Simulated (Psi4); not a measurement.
# Geometry relaxation of CH6B (charge −1)

CH6B, charge −1, SMILES [H][B-]([H])([H])C, computed with PBE0/3-21G, RKS (Psi4 1.11).

The geometry comes from this level: GFN2-xTB.

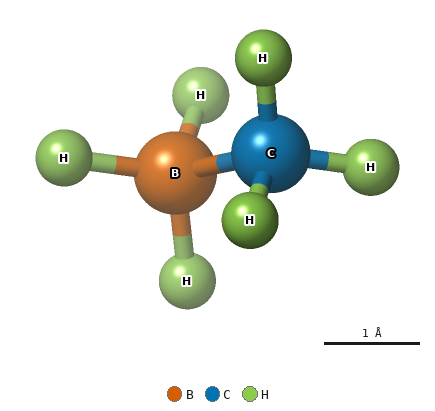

The input geometry (ball-and-stick view, seen at a tilt).

## Results in brief

```csv
quantity,value
outcome,converged
total energy,−66.101625 hartree
basis functions,30
HOMO,−1.04 eV
LUMO,9.55 eV
hardware,"1 thread of Intel Xeon (Granite Rapids), 64 GiB of memory available, shared host"
wall time,21 s
peak memory,0.53 GiB
```

## Input file (run.py)
```python
import numpy as np
from ase.calculators.psi4 import Psi4
from ase.io import read
from ase.optimize import LBFGS

a = read('ch6b.xyz')
calc = Psi4(atoms=a, method='pbe0', basis='3-21G', memory='1600MB', num_threads=1, charge=-1, multiplicity=1, label='ch6b', reference='rks')
a.calc = calc

opt = LBFGS(a)
done = opt.run(fmax=0.02, steps=40)
print('converged:', done)
for s, p in zip(a.symbols, a.positions):
    print(f'{s:2s} {p[0]:12.6f} {p[1]:12.6f} {p[2]:12.6f}')
```

## File ch6b.xyz
```
8
CH6B
B     -0.002120     0.003030    -0.820260
C      0.002160    -0.002850     0.828840
H     -1.010180     0.041900     1.245300
H      0.550190     0.849940     1.244930
H      0.469650    -0.905360     1.238890
H      1.151450    -0.035240    -1.249110
H     -0.546150     1.024230    -1.240270
H     -0.615010    -0.975650    -1.248310
```

Launched with:
```bash
python run.py
```

## Log
```
gradient() will perform analytic gradient computation.

   => Loading Basis Set <=

    Name: 3-21G
    Role: ORBITAL
    Keyword: BASIS

         ---------------------------------------------------------
                                   SCF
                              RKS Reference
                        1 Threads,   1525 MiB Core
         ---------------------------------------------------------

  ==> Geometry <==

    Molecular point group: c1
    Full point group: C1

    Geometry (in Angstrom), charge = -1, multiplicity = 1:

       Center              X                  Y                   Z               Mass
    ------------   -----------------  -----------------  -----------------  -----------------
         B           -0.002146908434     0.003156153611    -0.855535102269    11.009305360000
         C            0.002033059285    -0.002979576680     0.802613209979    12.000000000000
         H           -1.019924267098     0.041810652412     1.222782284866     1.007825032230
         H            0.554556653568     0.858378700418     1.221780926644     1.007825032230
         H            0.474526034405    -0.913496248323     1.215783652706     1.007825032230
         H            1.162020094803    -0.035909117507    -1.293681785260     1.007825032230
         H           -0.550748311600     1.034284456041    -1.285060895308     1.007825032230
         H           -0.621185038371    -0.984068407057    -1.292465519563     1.007825032230

  Running in c1 symmetry.

  Rotational constants: A =      2.31519  B =      0.58200  C =      0.58200 [cm^-1]
  Rotational constants: A =  69407.61769  B =  17447.94572  C =  17447.80329 [MHz]
  Nuclear repulsion =   35.286350628710153

  Charge       = -1
  Multiplicity = 1
  Electrons    = 18
  Nalpha       = 9
  Nbeta        = 9

  ==> Algorithm <==

  SCF Algorithm Type is DF.
  DIIS enabled.
  MOM disabled.
  Fractional occupation disabled.
  Guess Type is SAD.
  Energy threshold   = 1.00e-08
  Density threshold  = 1.00e-08
  Integral threshold = 1.00e-12

  ==> Primary Basis <==

  Basis Set: 3-21G
    Blend: 3-21G
    Number of shells: 22
    Number of basis functions: 30
    Number of Cartesian functions: 30
    Spherical Harmonics?: false
    Max angular momentum: 1

  ==> DFT Potential <==

   => LibXC <=

    Version 7.1.2

   => Composite Functional: PBE0 <=

    PBE0 Hyb-GGA Exchange-Correlation Functional

    Deriv               =              1
    GGA                 =           TRUE
    Meta                =          FALSE

    Exchange Hybrid     =           TRUE
    MP2 Hybrid          =          FALSE

   => Exchange Functionals <=

    0.7500   Perdew, Burke & Ernzerhof

   => Exact (HF) Exchange <=

    0.2500               HF

   => Correlation Functionals <=

    1.0000   Perdew, Burke & Ernzerhof

   => LibXC Density Thresholds  <==

    XC_HYB_GGA_XC_PBEH:  1.00E-15

   => Molecular Quadrature <=

    Radial Scheme          =       TREUTLER
    Pruning Scheme         =           NONE
    Nuclear Scheme         =       TREUTLER

    Blocking Scheme        =         OCTREE
    BS radius alpha        =              1
    Pruning alpha          =              1
    Radial Points          =             75
    Spherical Points       =            302
    Total Points           =         173019
    Total Blocks           =           1359
    Max Points             =            256
    Max Functions          =             30
    Weights Tolerance      =       1.00E-15

   => Loading Basis Set <=

    Name: (3-21G AUX)
    Role: JKFIT
    Keyword: DF_BASIS_SCF

  ==> Integral Setup <==

  DFHelper Memory: AOs need 0.003 GiB; user supplied 0.977 GiB.
  SCF_SUBTYPE=INCORE selected. In-core MEM_DF algorithm will be used.
  Using in-core AOs.

  ==> MemDFJK: Density-Fitted J/K Matrices <==

    J tasked:                   Yes
    K tasked:                   Yes
    wK tasked:                   No
    Memory [MiB]:              1000
    Algorithm:                 Core
    Schwarz Cutoff:           1E-12
    Mask sparsity (%):       0.0000
    Fitting Condition:        1E-10

   => Auxiliary Basis Set <=

  Basis Set: (3-21G AUX)
    Blend: DEF2-UNIVERSAL-JKFIT
    Number of shells: 86
    Number of basis functions: 298
    Number of Cartesian functions: 298
    Spherical Harmonics?: false
    Max angular momentum: 4

  Cached 100.0% of DFT collocation blocks in 0.140 [GiB].

  Minimum eigenvalue in the overlap matrix is 1.3706863618E-02.
  Reciprocal condition number of the overlap matrix is 3.1786004865E-03.
    Using symmetric orthogonalization.

  ==> Pre-Iterations <==

  SCF Guess: Superposition of Atomic Densities via on-the-fly atomic UHF (no occupation information).

   -------------------------
    Irrep   Nso     Nmo
   -------------------------
     A         30      30
   -------------------------
    Total      30      30
   -------------------------

  ==> Iterations <==

                           Total Energy        Delta E     RMS |[F,P]|

   @DF-RKS iter SAD:   -65.39683202797183   -6.53968e+01   0.00000e+00
   @DF-RKS iter   1:   -65.84585167562292   -4.49020e-01   2.17426e-02 ADIIS/DIIS
   @DF-RKS iter   2:   -65.86712030824282   -2.12686e-02   2.05108e-02 ADIIS/DIIS
   @DF-RKS iter   3:   -66.09985553736152   -2.32735e-01   1.83145e-03 ADIIS/DIIS
   @DF-RKS iter   4:   -66.10150801059416   -1.65247e-03   4.59174e-04 ADIIS/DIIS
   @DF-RKS iter   5:   -66.10162434620501   -1.16336e-04   3.62205e-05 DIIS
   @DF-RKS iter   6:   -66.10162520401009   -8.57805e-07   4.19331e-06 DIIS
   @DF-RKS iter   7:   -66.10162521351816   -9.50807e-09   1.45898e-07 DIIS
   @DF-RKS iter   8:   -66.10162521353570   -1.75362e-11   1.59558e-08 DIIS
   @DF-RKS iter   9:   -66.10162521353591   -2.13163e-13   1.19378e-09 DIIS
  Energy and wave function converged.

  ==> Post-Iterations <==

   Electrons on quadrature grid:
      Ntotal   =   17.9999954547 ; deviation = -4.545e-06

    Orbital Energies [Eh]
    ---------------------

    Doubly Occupied:

       1A     -9.918215     2A     -6.416338     3A     -0.472748
       4A     -0.239192     5A     -0.179397     6A     -0.179392
       7A     -0.055647     8A     -0.038329     9A     -0.038318

    Virtual:

      10A      0.350923    11A      0.403005    12A      0.403012
      13A      0.446793    14A      0.446801    15A      0.452284
      16A      0.531129    17A      0.732997    18A      0.733011
      19A      0.785388    20A      1.048556    21A      1.050138
      22A      1.050192    23A      1.125120    24A      1.289768
      25A      1.289779    26A      1.364910    27A      1.420792
      28A      1.420801    29A      1.452608    30A      2.111244

    Final Occupation by Irrep:
              A
    DOCC [     9 ]
    NA   [     9 ]
    NB   [     9 ]

  @DF-RKS Final Energy:   -66.10162521353591

   => Energetics <=

    Nuclear Repulsion Energy =             35.2863506287101529
    One-Electron Energy =                -161.2926749388131498
    Two-Electron Energy =                  68.8738765163480764
    DFT Exchange-Correlation Energy =      -8.9691774197809977
    Empirical Dispersion Energy =           0.0000000000000000
    VV10 Nonlocal Energy =                  0.0000000000000000
    Total Energy =                        -66.1016252135359252

Computation Completed

Properties will be evaluated at   0.000000,   0.000000,   0.000000 [a0]

Properties computed using the SCF density matrix

 Multipole Moments:

 ------------------------------------------------------------------------------------
     Multipole            Electronic (a.u.)      Nuclear  (a.u.)        Total (a.u.)
 ------------------------------------------------------------------------------------

 L = 1.  Multiply by 2.5417464519 to convert [e a0] to [Debye]
 Dipole X            :          0.0021799            0.0013398            0.0035196
 Dipole Y            :         -0.0029974           -0.0020724           -0.0050697
 Dipole Z            :          0.7815708            0.6182096            1.3997804
 Magnitude           :                                                    1.3997940

 ------------------------------------------------------------------------------------

	total time  =          2 seconds =       0.03 minutes

         ------------------------------------------------------------
                                   SCF GRAD
         ------------------------------------------------------------

  ==> Geometry <==

    Molecular point group: c1
    Full point group: C1

    Geometry (in Angstrom), charge = -1, multiplicity = 1:

       Center              X                  Y                   Z               Mass
    ------------   -----------------  -----------------  -----------------  -----------------
         B           -0.002146908434     0.003156153611    -0.855535102269    11.009305360000
         C            0.002033059285    -0.002979576680     0.802613209979    12.000000000000
         H           -1.019924267098     0.041810652412     1.222782284866     1.007825032230
         H            0.554556653568     0.858378700418     1.221780926644     1.007825032230
         H            0.474526034405    -0.913496248323     1.215783652706     1.007825032230
         H            1.162020094803    -0.035909117507    -1.293681785260     1.007825032230
         H           -0.550748311600     1.034284456041    -1.285060895308     1.007825032230
         H           -0.621185038371    -0.984068407057    -1.292465519563     1.007825032230

  Nuclear repulsion =   35.286350628710153

  ==> Basis Set <==

  Basis Set: 3-21G
    Blend: 3-21G
    Number of shells: 22
    Number of basis functions: 30
    Number of Cartesian functions: 30
    Spherical Harmonics?: false
    Max angular momentum: 1

  ==> DFJKGrad: Density-Fitted SCF Gradients <==

    Gradient:                    1
    J tasked:                  Yes
    K tasked:                  Yes
    wK tasked:                  No
    Integrals threads:           1
    Memory [MiB]:             1144
    Schwarz Cutoff:          1E-12
    Fitting Condition:       1E-10

   => Auxiliary Basis Set <=

  Basis Set: (3-21G AUX)
    Blend: DEF2-UNIVERSAL-JKFIT
    Number of shells: 86
    Number of basis functions: 298
    Number of Cartesian functions: 298
    Spherical Harmonics?: false
    Max angular momentum: 4

  ==> DFT Potential <==

   => LibXC <=

    Version 7.1.2

   => Composite Functional: PBE0 <=

    PBE0 Hyb-GGA Exchange-Correlation Functional

    Deriv               =              1
    GGA                 =           TRUE
    Meta                =          FALSE

    Exchange Hybrid     =           TRUE
    MP2 Hybrid          =          FALSE

   => Exchange Functionals <=

    0.7500   Perdew, Burke & Ernzerhof

   => Exact (HF) Exchange <=

    0.2500               HF

   => Correlation Functionals <=

    1.0000   Perdew, Burke & Ernzerhof

   => LibXC Density Thresholds  <==

    XC_HYB_GGA_XC_PBEH:  1.00E-15

   => Molecular Quadrature <=

    Radial Scheme          =       TREUTLER
    Pruning Scheme         =           NONE
    Nuclear Scheme         =       TREUTLER

    Blocking Scheme        =         OCTREE
    BS radius alpha        =              1
    Pruning alpha          =              1
    Radial Points          =             75
    Spherical Points       =            302
    Total Points           =         173019
    Total Blocks           =           1359
    Max Points             =            256
    Max Functions          =             30
    Weights Tolerance      =       1.00E-15

  -Total Gradient:
     Atom            X                  Y                   Z
    ------   -----------------  -----------------  -----------------
       1       -0.000000696654     0.000021321573    -0.000333318453
       2       -0.000007377621    -0.000004451804     0.000263580476
       3        0.000243716665     0.000028723094    -0.000050364204
       4       -0.000110314217    -0.000225366497    -0.000059717390
       5       -0.000134800625     0.000189039533    -0.000034387243
       6        0.000157163381     0.000019906324     0.000061114212
       7       -0.000097636766     0.000111022092     0.000077291011
       8       -0.000051027795    -0.000142677692     0.000075353149

	total time  =          1 seconds =       0.02 minutes
```

## Standard output
```
Step     Time          Energy          fmax
LBFGS:    0 18:33:37    -1798.705230        0.357429
LBFGS:    1 18:33:40    -1798.711686        0.175923
LBFGS:    2 18:33:42    -1798.715351        0.180739
LBFGS:    3 18:33:44    -1798.716201        0.095581
LBFGS:    4 18:33:46    -1798.716418        0.032551
LBFGS:    5 18:33:48    -1798.716511        0.027412
LBFGS:    6 18:33:50    -1798.716656        0.050602
LBFGS:    7 18:33:52    -1798.716758        0.044280
LBFGS:    8 18:33:55    -1798.716841        0.017175
converged: True
B     -0.002040     0.003009    -0.822566
C      0.002140    -0.003127     0.835582
H     -1.019817     0.041663     1.255751
H      0.554663     0.858231     1.254750
H      0.474633    -0.913643     1.248753
H      1.162127    -0.036056    -1.260713
H     -0.550642     1.034137    -1.252092
H     -0.621078    -0.984216    -1.259497
```

## Trajectory as extended XYZ (Å, eV, eV/Å), 9 frames, from step=0 to step=8
```
8
Properties=species:S:1:pos:R:3:forces:R:3 step=0 energy=-1798.70525
B    -0.0021    0.0030   -0.8203    0.0030  -0.0081   0.1472
C     0.0022   -0.0029    0.8288    0.0074  -0.0092  -0.1487
H    -1.0102    0.0419    1.2453   -0.3350   0.0142   0.1238
H     0.5502    0.8499    1.2449    0.1754   0.2793   0.1187
H     0.4697   -0.9054    1.2389    0.1511  -0.2873   0.1144
H     1.1515   -0.0352   -1.2491    0.2308  -0.0086  -0.1191
H    -0.5462    1.0242   -1.2403   -0.1101   0.2111  -0.1208
H    -0.6150   -0.9757   -1.2483   -0.1226  -0.1915  -0.1154
8
Properties=species:S:1:pos:R:3:forces:R:3 step=1 energy=-1798.71170
B    -0.0021    0.0030   -0.8181    0.0014  -0.0022  -0.0101
C     0.0022   -0.0029    0.8268   -0.0016  -0.0006   0.1014
H    -1.0150    0.0422    1.2471   -0.1538   0.0054   0.0552
H     0.5526    0.8540    1.2467    0.0805   0.1302   0.0521
H     0.4718   -0.9094    1.2406    0.0736  -0.1375   0.0525
H     1.1547   -0.0353   -1.2507    0.1515  -0.0061  -0.0847
H    -0.5478    1.0273   -1.2419   -0.0705   0.1369  -0.0850
H    -0.6168   -0.9783   -1.2499   -0.0812  -0.1260  -0.0816
8
Properties=species:S:1:pos:R:3:forces:R:3 step=2 energy=-1798.71537
B    -0.0021    0.0030   -0.8187   -0.0005   0.0032  -0.0891
C     0.0022   -0.0029    0.8281   -0.0014  -0.0003   0.1807
H    -1.0204    0.0424    1.2482    0.0038  -0.0020   0.0115
H     0.5554    0.8586    1.2476   -0.0042  -0.0024   0.0092
H     0.4743   -0.9141    1.2415    0.0011   0.0021   0.0109
H     1.1596   -0.0354   -1.2544    0.0486  -0.0032  -0.0418
H    -0.5501    1.0318   -1.2456   -0.0204   0.0426  -0.0415
H    -0.6195   -0.9823   -1.2534   -0.0270  -0.0400  -0.0400
8
Properties=species:S:1:pos:R:3:forces:R:3 step=3 energy=-1798.71621
B    -0.0021    0.0030   -0.8208   -0.0007   0.0027  -0.0585
C     0.0022   -0.0029    0.8306   -0.0015   0.0006   0.0956
H    -1.0221    0.0425    1.2482    0.0338  -0.0036   0.0130
H     0.5563    0.8600    1.2476   -0.0200  -0.0274   0.0112
H     0.4751   -0.9155    1.2415   -0.0129   0.0288   0.0128
H     1.1619   -0.0355   -1.2567    0.0065  -0.0016  -0.0250
H    -0.5511    1.0339   -1.2479   -0.0004   0.0053  -0.0252
H    -0.6207   -0.9842   -1.2557   -0.0047  -0.0046  -0.0238
8
Properties=species:S:1:pos:R:3:forces:R:3 step=4 energy=-1798.71643
B    -0.0021    0.0030   -0.8225   -0.0002   0.0011  -0.0167
C     0.0022   -0.0029    0.8325   -0.0006  -0.0001   0.0088
H    -1.0222    0.0424    1.2483    0.0238  -0.0032   0.0220
H     0.5563    0.8601    1.2477   -0.0146  -0.0192   0.0205
H     0.4752   -0.9157    1.2416   -0.0091   0.0212   0.0211
H     1.1628   -0.0356   -1.2582   -0.0089  -0.0012  -0.0187
H    -0.5515    1.0347   -1.2494    0.0062  -0.0073  -0.0192
H    -0.6212   -0.9850   -1.2571    0.0034   0.0086  -0.0179
8
Properties=species:S:1:pos:R:3:forces:R:3 step=5 energy=-1798.71653
B    -0.0021    0.0031   -0.8232    0.0001   0.0001   0.0021
C     0.0022   -0.0030    0.8331   -0.0001  -0.0003  -0.0238
H    -1.0218    0.0423    1.2488    0.0112  -0.0026   0.0249
H     0.5560    0.8598    1.2481   -0.0078  -0.0088   0.0236
H     0.4751   -0.9153    1.2421   -0.0037   0.0107   0.0237
H     1.1629   -0.0357   -1.2589   -0.0108  -0.0011  -0.0168
H    -0.5515    1.0348   -1.2501    0.0067  -0.0083  -0.0176
H    -0.6213   -0.9850   -1.2578    0.0043   0.0103  -0.0161
8
Properties=species:S:1:pos:R:3:forces:R:3 step=6 energy=-1798.71667
B    -0.0021    0.0031   -0.8240    0.0004  -0.0012   0.0224
C     0.0021   -0.0030    0.8338    0.0003  -0.0004  -0.0506
H    -1.0209    0.0422    1.2504   -0.0072  -0.0018   0.0232
H     0.5555    0.8592    1.2495    0.0022   0.0066   0.0224
H     0.4749   -0.9146    1.2435    0.0043  -0.0048   0.0217
H     1.1628   -0.0358   -1.2602   -0.0111  -0.0009  -0.0127
H    -0.5513    1.0347   -1.2514    0.0064  -0.0081  -0.0140
H    -0.6213   -0.9849   -1.2590    0.0046   0.0106  -0.0126
8
Properties=species:S:1:pos:R:3:forces:R:3 step=7 energy=-1798.71677
B    -0.0021    0.0031   -0.8244    0.0003  -0.0019   0.0277
C     0.0021   -0.0030    0.8341    0.0006   0.0000  -0.0443
H    -1.0201    0.0419    1.2525   -0.0167  -0.0014   0.0138
H     0.5549    0.8585    1.2515    0.0076   0.0147   0.0138
H     0.4746   -0.9139    1.2456    0.0086  -0.0129   0.0125
H     1.1625   -0.0359   -1.2616   -0.0101  -0.0009  -0.0073
H    -0.5510    1.0345   -1.2529    0.0058  -0.0072  -0.0086
H    -0.6212   -0.9845   -1.2604    0.0040   0.0096  -0.0078
8
Properties=species:S:1:pos:R:3:forces:R:3 step=8 energy=-1798.71685
B    -0.0021    0.0031   -0.8243    0.0000  -0.0011   0.0171
C     0.0021   -0.0030    0.8338    0.0004   0.0002  -0.0135
H    -1.0198    0.0418    1.2540   -0.0125  -0.0015   0.0026
H     0.5546    0.8583    1.2530    0.0057   0.0116   0.0031
H     0.4746   -0.9135    1.2470    0.0069  -0.0097   0.0018
H     1.1621   -0.0359   -1.2625   -0.0081  -0.0010  -0.0031
H    -0.5507    1.0342   -1.2538    0.0050  -0.0057  -0.0040
H    -0.6211   -0.9841   -1.2613    0.0026   0.0073  -0.0039
```

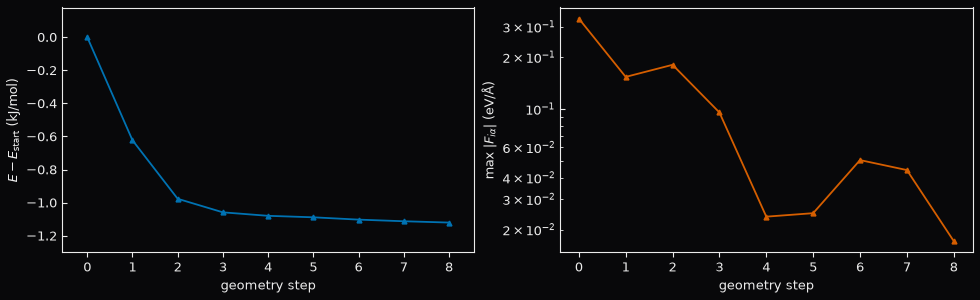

Progress of the relaxation, step by step (steps are counted from 0).

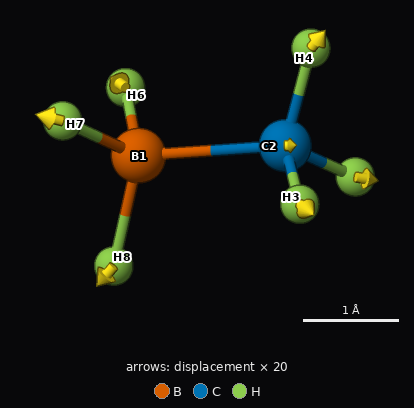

The starting structure with the displacements as yellow arrows, magnified 20 times (ball-and-stick view, seen at a tilt). The two geometries are laid on each other by the best rigid fit. The largest moves after the best rigid fit, 0.016 Å, are those of H6 and H7. Largest moves by element: H 0.016 Å, C 0.007 Å, B 0.002 Å. Among the contacts that change: B1–H6 1.231 → 1.245 Å, C2–H3 1.096 → 1.106 Å, B1–C2 1.649 → 1.658 Å. The energy falls by 1.12 kJ/mol in 8 geometry steps. The largest force component goes from 0.34 to 0.017 eV/Å. (Atoms are counted from 1 in the order of the input.)

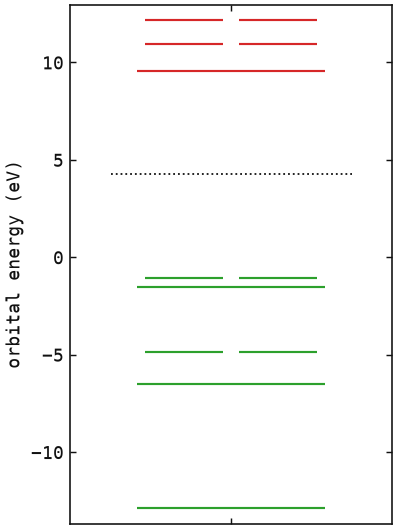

Orbital energies near the frontier; the dotted line parts filled from empty levels, and levels within 0.02 eV of each other stand side by side. Highest filled −1.04 eV, lowest empty 9.55 eV, 10.59 eV apart.
